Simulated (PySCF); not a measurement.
Atomic calculation, with input and output: Ce⁺

System: Ce⁺, configuration 1s2 2s2 2p6 3s2 3p6 3d10 4s2 4p6 4d10 4f1 5s2 5p6 5d1 6s1, multiplicity 4.
Method: unrestricted LDA, ANO-RCC-VTZP, spin-free X2C-1e, Gaussian nucleus (PySCF).

Key numbers:

- outcome: converged
- total energy: −8851.7102 hartree
- ⟨S²⟩: 3.750
- ⟨L²⟩: 18.01
- SCF iterations: 6
- hardware: 1 CPU thread, shared host
- CPU time: 2 s (integrals apart)

Notes:

The driver held the occupations shell by shell, and empty f levels lie below the filled 6s. This is not the ground configuration of the species. ⟨L²⟩ departs from that of the intended term, so the determinant mixes terms.

Input:
```python
from pyscf import gto, scf, dft, mp, cc
import basis_set_exchange as bse
mol = gto.M(atom="Ce 0 0 0", charge=1, spin=3, symmetry="D2h",
            basis=gto.basis.parse(bse.get_basis("ANO-RCC-VTZP", elements=["Ce"], fmt="nwchem")),
            nucmod="G")
mf = dft.UKS(mol, xc="LDA,VWN").sfx2c1e()
mf.irrep_nelec = {'Ag': (11, 9), 'B1g': (2, 2), 'B2g': (2, 2), 'B3g': (2, 2), 'B1u': (4, 4), 'B2u': (5, 4), 'B3u': (4, 4)}
mf.kernel()
```

The script is an equivalent of what the driver set up; the driver started from orbitals of its own, so the log can be shorter than this script's would be, and it computed the properties (radii, ⟨L²⟩, response) afterwards. It held the occupations shell by shell, which the script's counts by irreducible representation don't always enforce.

The program's output (extracts):
```
damping factor = 0
level_shift factor = 0
DIIS = <class 'pyscf.scf.diis.CDIIS'>
diis_start_cycle = 1
diis_space = 10
diis_damp = 0
SCF conv_tol = 1e-09
SCF conv_tol_grad = None
number electrons alpha = 30  beta = 27
XC functionals = LDA,VWN
    P. A. M. Dirac.,  Math. Proc. Cambridge Philos. Soc. 26, 376 (1930)
    F. Bloch.,  Z. Phys. 57, 545 (1929)
    S. H. Vosko, L. Wilk, and M. Nusair.,  Can. J. Phys. 58, 1200 (1980)
cycle= 1 E= -8851.70975395258  delta_E= -0.0162  |g|= 0.0397  |ddm|= 0.176
cycle= 2 E= -8851.71006882426  delta_E= -0.000315  |g|= 0.0143  |ddm|= 0.037
cycle= 3 E= -8851.71014203539  delta_E= -7.32e-05  |g|= 0.00774  |ddm|= 0.016
cycle= 4 E= -8851.71015601362  delta_E= -1.4e-05  |g|= 0.000286  |ddm|= 0.00367
cycle= 5 E= -8851.71015604391  delta_E= -3.03e-08  |g|= 3.66e-05  |ddm|= 0.000244
cycle= 6 E= -8851.71015604455  delta_E= -6.38e-10  |g|= 5.88e-06  |ddm|= 3.63e-05
converged SCF energy = -8851.71015604455  <S^2> = 3.7504668  2S+1 = 4.0002334
```

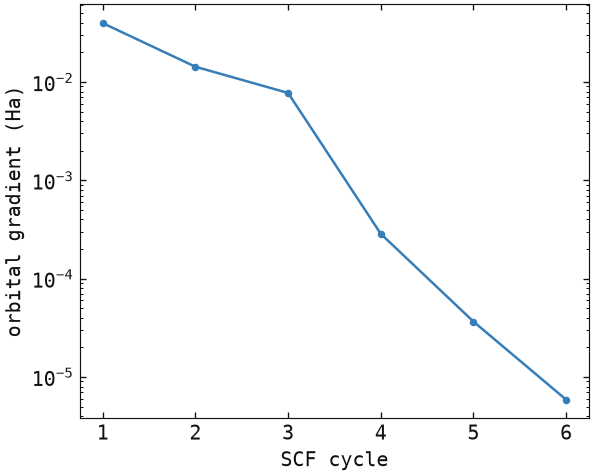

Convergence: orbital gradient against the SCF cycle. The residual falls at every step. It goes from 0.040 to 5.9×10⁻⁶ in 6 steps.

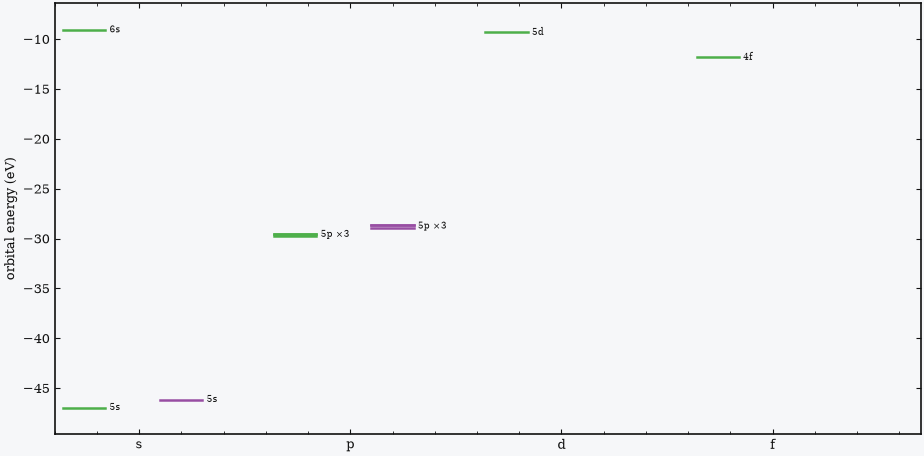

Orbital energies of the mean field, from the top down to −46.9 eV, by angular momentum, α spin at the left of each column and β at the right; ×n counts the orbitals under one label. Empty levels that the record names by l alone aren't drawn. The highest filled orbital is 6s α at −9.07 eV, the lowest empty one f α at −12.4 eV.
